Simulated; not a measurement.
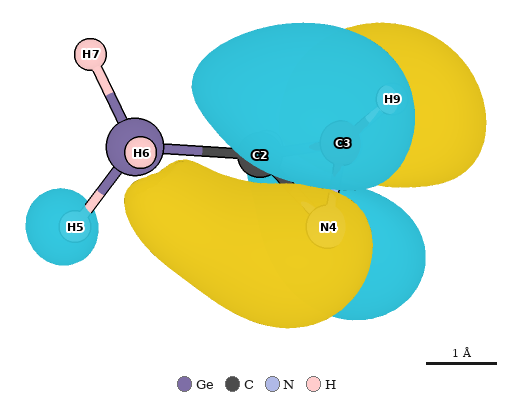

C$_{2}$H$_{5}$GeN (SMILES [GeH3][CH]1C=N1). The LUMO at ±0.06 Å⁻³ᐟ² (yellow and cyan are the two phases), seen from one side.

Geometry: PBE0-D4/def2-TZVP.

Computed with RKS PBE0-D4/def2-TZVPP.

Input file:

```
crystal:
  periodic: [false, false, false]
  atoms:
    - {symbol: Ge, position_ang: [-0.731041, 1.078923, -0.135630]}
    - {symbol: C, position_ang: [0.651712, -0.289032, -0.292771]}
    - {symbol: C, position_ang: [0.710266, -1.463804, 0.551803]}
    - {symbol: N, position_ang: [0.221079, -1.754965, -0.553477]}
    - {symbol: H, position_ang: [-1.257928, 1.469445, -1.526261]}
    - {symbol: H, position_ang: [-1.880934, 0.518585, 0.716950]}
    - {symbol: H, position_ang: [-0.150433, 2.333751, 0.541892]}
    - {symbol: H, position_ang: [1.565217, 0.003635, -0.809744]}
    - {symbol: H, position_ang: [0.960464, -1.942737, 1.490136]}
basis:
  gaussian: {orbitals: def2-TZVPP}
hamiltonian: {xc: pbe0, dispersion: d4}
output: {orbitals: {seedname: orbitals}}
```

Launched as:

```sh
dft run in.yaml --threads 2 --pin off --events-out ev --progress --plain --max-ram 4352MiB
```

Describe this orbital and give its energy.

Answer. Its weight (Hirshfeld) is mainly on C3 (about 40 %), N4 (about 35 %) and H9 (about 5 %); π-antibonding (π*) across C3–N4. Its energy is −0.78 eV.

The PBE0-D4/def2-TZVPP single point behind this (9 atoms in its input) needed 3.9 s (wall time) on 2 threads of Arm Neoverse V1. The host was shared, so the time is rough. The program was a development build.
